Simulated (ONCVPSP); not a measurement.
**Pseudopotential generation for bromine: ONCV, PBE**

Do these settings give a usable potential? It is generated, then checked for transferability, scattering, ghosts and hardness.

Method: ONCVPSP 4.0.1, PBE, scalar-relativistic.

**1. The design**

Typed settings, in words:

```
element                 : bromine (Br, Z = 35)
type                    : optimised norm-conserving Vanderbilt (ONCV)
frozen core             : [Ar]
valence charge          : 17
reference configuration : 3d10 4s2 4p5
partial waves           : 4s: rc 1.50 bohr, ncon 4, nbas 8, qcut 4.9 1/bohr, 2 projectors, debl 1.1 Ha; 4p: rc 1.35 bohr, ncon 5, nbas 9, qcut 5.3 1/bohr, 2 projectors, debl 1 Ha; 3d: rc 1.05 bohr, ncon 3, nbas 8, qcut 14.4 1/bohr, local; f scattering state at 0.05 Ha: rc 1.20 bohr, ncon 4, nbas 8, qcut 10.2 1/bohr, 3 projectors, debl 1.2 Ha
local potential         : the d channel
core correction         : polynomial model core, fcfact 0.45
```

The nodes and maxima of the atom's own shells, from an earlier all-electron run, set the scale for the radii.

All-electron outer shells of the reference configuration (PBE, scalar-relativistic, ld1.x):

```json
{"shell": "3s", "level (eV)": "-238.08", "outermost node (bohr)": "0.23", "outermost maximum (bohr)": "0.48"}
{"shell": "3p", "level (eV)": "-173.49", "outermost node (bohr)": "0.21", "outermost maximum (bohr)": "0.48"}
{"shell": "3d", "level (eV)": "-66.72", "outermost node (bohr)": "–", "outermost maximum (bohr)": "0.43"}
{"shell": "4s", "level (eV)": "-20.13", "outermost node (bohr)": "0.67", "outermost maximum (bohr)": "1.41"}
{"shell": "4p", "level (eV)": "-7.86", "outermost node (bohr)": "0.70", "outermost maximum (bohr)": "1.66"}
```

**2. Generating the potential**

The input, Br.dat:

```
# ATOM AND REFERENCE CONFIGURATION
# atsym  z   nc   nv     iexc    psfile
  Br 35.00    5    3        4      upf
#
#   n    l    f
    1    0    2.00
    2    0    2.00
    2    1    6.00
    3    0    2.00
    3    1    6.00
    3    2   10.00
    4    0    2.00
    4    1    5.00
#
# PSEUDOPOTENTIAL AND OPTIMIZATION
# lmax
    3
#
#   l,   rc,      ep,       ncon, nbas, qcut
    0    1.50    0.00    4    8    4.90
    1    1.35    0.00    5    9    5.30
    2    1.05    0.00    3    8   14.40
    3    1.20    0.05    4    8   10.20
#
# LOCAL POTENTIAL
# lloc, lpopt,  rc(5),   dvloc0
    2    5    1.05    0.00
#
# VANDERBILT-KLEINMAN-BYLANDER PROJECTORs
# l, nproj, debl
    0    2    1.10
    1    2    1.00
    2    0    3.20
    3    3    1.20
#
# MODEL CORE CHARGE
# icmod, fcfact, rcfact
    1    0.45    0.00
#
# LOG DERIVATIVE ANALYSIS
# epsh1, epsh2, depsh
   -4.00    5.00    0.02
#
# OUTPUT GRID
# rlmax, drl
    6.00    0.01
#
# TEST CONFIGURATIONS
# ncnf
    4
# nvcnf
#   n    l    f
    3
    3    2   10.00
    4    0    2.00
    4    1    4.00
#
    3
    3    2   10.00
    4    0    2.00
    4    1    3.00
#
    3
    3    2   10.00
    4    0    2.00
    4    1    2.00
#
    3
    3    2   10.00
    4    0    2.00
    4    1    4.50
#
```

Started as:

```console
oncvpsp.x < Br.dat > Br.out
```

What the program wrote to Br.out (without the consistency checks and plot data):

```text
ONCVPSP  (Optimized Norm-Conservinng Vanderbilt PSeudopotential)
scalar-relativistic version 4.0.1

#   n    l    f        energy (Ha)
    1    0    2.00    -4.8943222E+02
    2    0    2.00    -6.3690277E+01
    2    1    6.00    -5.6173473E+01
    3    0    2.00    -8.7490983E+00
    3    1    6.00    -6.3757134E+00
    3    2   10.00    -2.4518416E+00
    4    0    2.00    -7.3992800E-01
    4    1    5.00    -2.8883916E-01

Reference configufation results
  iterations    24
  all-electron total energy (Ha)   -2.60641272D+03

Begin loop to  construct optimized pseudo wave functions
and semi-local pseudopoentials for all angular momenta

   Wellstate for l =  0  n =  5
     eigenvalue =   0.3601
     asymptotic potential =   0.8601
     half-point radius =  4.2987

Calculating optimized projector #   1

 for l=   0

    Fraction of norm inside rc  0.430458
    Optimizing pswf for qcut=   4.91 a_B^-1,  ecut=  12.04 Ha
    Residual kinetic energy error=  1.35D-03 Ha

    Energy error per electron        Cutoff
         Ha          eV             Ha
         0.01000     0.27211        8.97
         0.00100     0.02721       12.97
         0.00010     0.00272       60.78
         0.00001     0.00027       77.38

Calculating optimized projector #   2

 for l=   0

    Fraction of norm inside rc  0.104741
    Optimizing pswf for qcut=   4.91 a_B^-1,  ecut=  12.04 Ha
    Residual kinetic energy error=  7.64D-04 Ha

    Energy error per electron        Cutoff
         Ha          eV             Ha
         0.01000     0.27211        8.11
         0.00100     0.02721       11.66
         0.00010     0.00272       35.41
         0.00001     0.00027       98.67

   Wellstate for l =  1  n =  5
     eigenvalue =   0.7112
     asymptotic potential =   1.2112
     half-point radius =  4.0327

Calculating optimized projector #   1

 for l=   1

    Fraction of norm inside rc  0.174915
    Optimizing pswf for qcut=   5.31 a_B^-1,  ecut=  14.09 Ha
    Residual kinetic energy error=  2.49D-03 Ha

    Energy error per electron        Cutoff
         Ha          eV             Ha
         0.01000     0.27211        3.96
         0.00100     0.02721       72.14
         0.00010     0.00272      136.19
         0.00001     0.00027      152.34

Calculating optimized projector #   2

 for l=   1

    Fraction of norm inside rc  0.097204
    Optimizing pswf for qcut=   5.31 a_B^-1,  ecut=  14.09 Ha
    Residual kinetic energy error=  5.78D-03 Ha

    Energy error per electron        Cutoff
         Ha          eV             Ha
         0.01000     0.27211       11.09
         0.00100     0.02721       35.15
         0.00010     0.00272      168.04
         0.00001     0.00027      190.62

Calculating optimized projector #   1

 for l=   2

    Fraction of norm inside rc  0.928610
    Optimizing pswf for qcut=  14.40 a_B^-1,  ecut= 103.73 Ha
    Residual kinetic energy error=  1.53D-05 Ha

    Energy error per electron        Cutoff
         Ha          eV             Ha
         0.01000     0.27211       76.91
         0.00100     0.02721       87.55
         0.00010     0.00272       96.24
         0.00001     0.00027      124.80

   Wellstate for l =  3  n =  4
     eigenvalue =   0.0500
     asymptotic potential =   0.5500
     half-point radius = 52.8269

   Wellstate for l =  3  n =  5
     eigenvalue =   1.2500
     asymptotic potential =   1.7500
     half-point radius =  5.4679

   Wellstate for l =  3  n =  6
     eigenvalue =   2.4500
     asymptotic potential =   2.9500
     half-point radius =  4.7022

Calculating optimized projector #   1

 for l=   3

    Fraction of norm inside rc  0.000000
    Optimizing pswf for qcut=  10.19 a_B^-1,  ecut=  51.94 Ha
    Residual kinetic energy error=  4.26D-08 Ha

    Energy error per electron        Cutoff
         Ha          eV             Ha
         0.01000     0.27211        0.00
         0.00100     0.02721        0.04
         0.00010     0.00272        0.14
         0.00001     0.00027        0.39

Calculating optimized projector #   2

 for l=   3

    Fraction of norm inside rc  0.010991
    Optimizing pswf for qcut=  10.19 a_B^-1,  ecut=  51.94 Ha
    Residual kinetic energy error=  4.59D-06 Ha

    Energy error per electron        Cutoff
         Ha          eV             Ha
         0.01000     0.27211        9.98
         0.00100     0.02721       24.78
         0.00010     0.00272       38.52
         0.00001     0.00027       48.82

Calculating optimized projector #   3

 for l=   3

    Fraction of norm inside rc  0.039734
    Optimizing pswf for qcut=  10.19 a_B^-1,  ecut=  51.94 Ha
    Residual kinetic energy error=  4.13D-05 Ha

    Energy error per electron        Cutoff
         Ha          eV             Ha
         0.01000     0.27211       21.27
         0.00100     0.02721       36.74
         0.00010     0.00272       48.13
         0.00001     0.00027       58.55

Construct Vanderbilt / Kleinmman-Bylander projectors

B matrix Hermiticity error, ll=   0
   1   2    7.8350E-05

  Orthonormal projector coefficients  2.1060E+01  1.1313E+00

B matrix Hermiticity error, ll=   1
   1   2    5.5491E-05

  Orthonormal projector coefficients -5.1225E+01  1.1118E+01

B matrix Hermiticity error, ll=   3
   1   2    4.5689E-09
   1   3   -2.0204E-08
   2   3    6.7693E-06

  Orthonormal projector coefficients -6.7211E+01  2.3899E+01 -3.3451E+00

Model core correction analysis
  based on d2Exc/dn_idn_j

d2excae - all-electron derivatives

   -4.098525D-02   -5.450988D-03   -2.905273D-03
   -5.827495D-03   -1.560782D-02   -8.510075D-03
   -3.234200D-03   -9.432346D-03   -5.274453D-03

d2excps - pseudofunction derivatives with no core correction

   -6.146876D-02   -5.929094D-03   -2.999313D-03
   -6.302539D-03   -1.660924D-02   -9.008690D-03
   -3.325630D-03   -9.923666D-03   -5.492878D-03

rms 2nd derivative error    6.844189E-03

Polynomial model core charge

d2excps - pseudofunction derivatives with core correction

   -4.524098D-02   -4.993692D-03   -2.529369D-03
   -5.370233D-03   -1.551224D-02   -8.483247D-03
   -2.858347D-03   -9.405538D-03   -5.244875D-03

rms 2nd derivative error    1.446201E-03

Pseudoatom total energy -147.267536

Diagnostic tests using Vanderbilt-Kleinman-Bylander pseudopotentials
  1 or more projectors used as specified by nproj input data

   l    rcore       rmatch      e in        delta e   norm test  slope test

   0   1.5024454   1.5480629  -0.7399280  -0.0000065   1.0000615   1.0000962
   0   1.5024454   1.5480629   0.3600720   0.0000031   1.0001881   1.0001881

   1   1.3571662   1.3983727  -0.2888392   0.0000195   1.0000271   0.9999191
   1   1.3571662   1.3983727   0.7111608   0.0000358   1.0002607   1.0002607

   2   1.0556448   1.0876965  -2.4518416  -0.0000358   0.9999627   0.9999897

   3   1.2041301   1.2406901   0.0500000   0.0000812   1.0000767   1.0000767
   3   1.2041301   1.2406901   1.2500000   0.0001143   1.0001075   1.0001075
   3   1.2041301   1.2406901   2.4500000   0.0001451   1.0001524   1.0001524

 Testing for bound ghosts
   n   l    E NL Schr. Eq   E Basis Diag.   E Cutoff

       0                      -12.175892    115.59  WARNING - GHOST(-)
   1   0       -0.739935       -0.736598    115.59

       1                       -5.273962    213.12  WARNING - GHOST(-)
       1                       -0.507179    213.12  WARNING - GHOST(-)
   2   1       -0.288820       -0.250950    213.12

 Testing for highly-localized positive-energy ghosts
       l    <radius>/rc     E Basis Diag.   E Cutoff

       1        0.754015       92.600334    213.12  WARNING - GHOST(+)

       3        0.760704       91.785067    337.20  WARNING - GHOST(+)

Test configuration 0

   n   l     f        eae           eps        diff
   1   0  2.0000 -489.43222259
   2   0  2.0000  -63.69027665
   2   1  6.0000  -56.17347329
   3   0  2.0000   -8.74909825
   3   1  6.0000   -6.37571341
   3   2 10.0000   -2.45184156   -2.45187735   -3.58D-05
   4   0  2.0000   -0.73992800   -0.73993450   -6.50D-06
   4   1  5.0000   -0.28883916   -0.28881964    1.95D-05

    Total energies and differences
      AE_ref= -2.60641272D+03  AE_tst= -2.60641272D+03  dif=  0.00D+00
      PS_ref= -1.47267536D+02  PS_tst= -1.47267536D+02  dif=  5.68D-14
      PSP excitation error= -5.68D-14

Test configuration 1

psatom: WARNING lschvkbb convergence error n,l,iter=   2   1  45
ea(ii),et,emin,emax -5.767652E-01 -5.844387E-01 -5.844387E-01 -5.844387E-01
run_config: WARNING for fully non-local PS atom, stg. 1
 WARNING no output for configuration 2

Test configuration 2

psatom: WARNING lschvkbb convergence error n,l,iter=   2   1  26
ea(ii),et,emin,emax -6.006957E-01 -6.164852E-01 -6.164852E-01 -6.164852E-01
run_config: WARNING for fully non-local PS atom, stg. 1
 WARNING no output for configuration 3

Test configuration 3

psatom: WARNING lschvkbb convergence error n,l,iter=   2   1  20
ea(ii),et,emin,emax -6.322209E-01 -6.565158E-01 -6.565158E-01 -6.565158E-01
run_config: WARNING for fully non-local PS atom, stg. 1
 WARNING no output for configuration 4

Test configuration 4

   n   l     f        eae           eps        diff
   1   0  2.0000 -489.63191892
   2   0  2.0000  -63.88867311
   2   1  6.0000  -56.37204422
   3   0  2.0000   -8.94656635
   3   1  6.0000   -6.57315451
   3   2 10.0000   -2.64906866   -2.64850778    5.61D-04
   4   0  2.0000   -0.92220411   -0.92220519   -1.07D-06
   4   1  4.5000   -0.45943829   -0.45940936    2.89D-05

    Total energies and differences
      AE_ref= -2.60641272D+03  AE_tst= -2.60622623D+03  dif=  1.86D-01
      PS_ref= -1.47267536D+02  PS_tst= -1.47081020D+02  dif=  1.87D-01
      PSP excitation error= -2.12D-05
```

Wall time 3.8 s (1 thread of Intel Xeon 6975P-C, shared host).

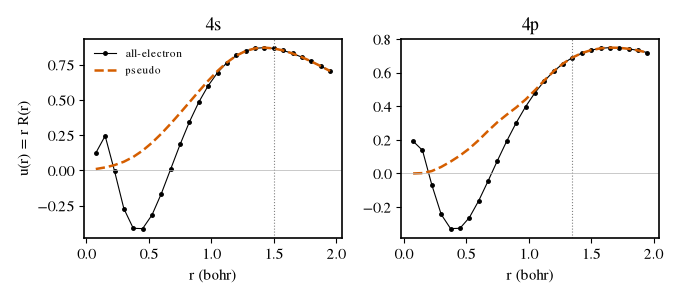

All-electron and pseudo partial waves (4s, 4p), with the matching radii dotted. The curves join 26 sampled radii, too few to resolve the innermost nodes.

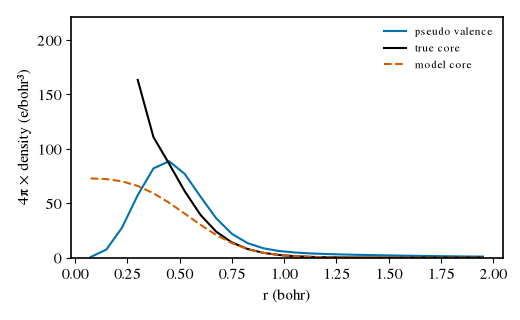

Valence density, true core and model core. The true core is left out near the nucleus, where the program caps it.

**3. Transferability, from the output's test configurations**

3 tests gave no usable energy difference (3d10 4s2 4p4; 3d10 4s2 4p3; 3d10 4s2 4p2).

Energies count from the reference configuration 3d10 4s2 4p5; the error is all-electron less pseudo.

```tsv
valence configuration	charge	ΔE all-electron (eV)	error AE − PS (meV)
3d10 4s2 4p4.5	+0.5	5.075	-0.6
```

**4. Does it scatter like the atom?**

Taken from the files of the generation run. The phase is arctan(r·R′/R) of the radial function R, unwrapped, with energies in Ha. A pole is an energy at which the radial function vanishes at the test radius. The pseudo phase is shifted by a multiple of π to meet the all-electron one at the reference energy. Levels narrower than the energy grid can be missing from the poles. The last column is the largest difference on the grid between −0.5 and +0.5 Ha.

```tsv
channel	radius (bohr)	reference (Ha)	poles AE	poles PS	window around the reference with phases within 0.05 rad (Ha)	largest difference near zero (rad)
s	1.52	-0.74	2.35	2.34	the whole range	0.000
p	1.37	-0.29	none	-0.53	above -0.5	0.000
d	1.07	-2.45	-1.72	-1.62	-2.9 to -1.1	0.132
f	1.22	0.05	none	none	the whole range	0.000
```

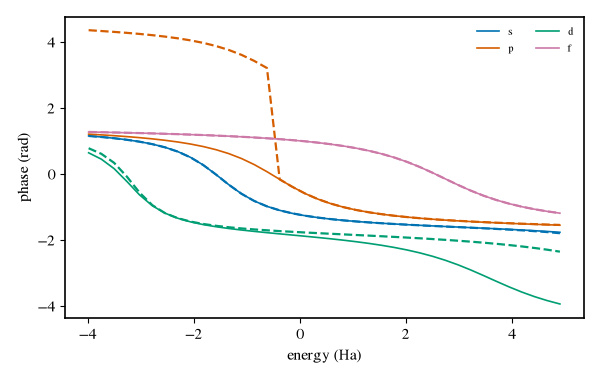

All-electron (solid) and pseudo (dashed) phases against energy.

**5. Convergence and ghost test**

From the same output: the cutoffs (Ha) at which the residual kinetic energy of the hardest occupied pseudo-wave falls to 1 and 0.1 mHa per electron are 88 Ha and 136 Ha.

The program's own ghost test: GHOST(-) flagged for s at -331.3 eV, p at -143.5 eV, p at -13.8 eV; GHOST(+) flagged for p at 2519.8 eV, f at 2497.6 eV.

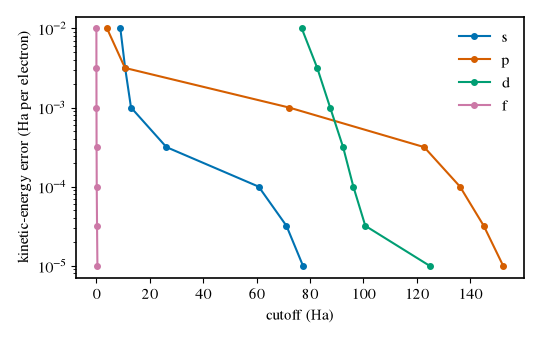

Convergence profile of the first projector's wave in each channel.

**6. What came out**

| quantity | value |
| --- | --- |
| cutoffs for 1 and 0.1 mHa per electron, occupied waves | 88 Ha and 136 Ha |
| bound ghosts | s at -331.32 eV, p at -143.51 eV, p at -13.80 eV |
| GHOST(+) flags | p at 2520 eV, f at 2498 eV |
| largest test error (AE − PS) | -0.6 meV, for 3d10 4s2 4p4.5 (3 tests unsolved) |
| largest phase difference near zero energy, channels read | 0.132 rad |
| rms error of d²Exc/dn², without and with the model core | 6.84 and 1.45 mHa |

In words: A bound ghost (s, p) makes it unfit for use: electrons can fall into a state that the atom doesn't have. The worst unpolarised test, 3d10 4s2 4p4.5, is off by 0.6 meV on 5.1 eV; by total energies transferability rates as very good where solved. Atomic tests can pass in spite of a ghost, since they solve only for the levels asked. Of the tests 3 gave no usable energy difference, which is a warning in itself. It counts as very hard, with 88 Ha needed at the looser tolerance. At the looser tolerance the 3d wave is the slowest; 4p needs 72 Ha. Near zero energy the largest phase difference among the channels read is 0.13 rad, in the d channel. The pseudo curves have a pole with no partner nearby in the atom's: p at -0.53 Ha. The program also flags highly localised states, GHOST(+) (p, f).
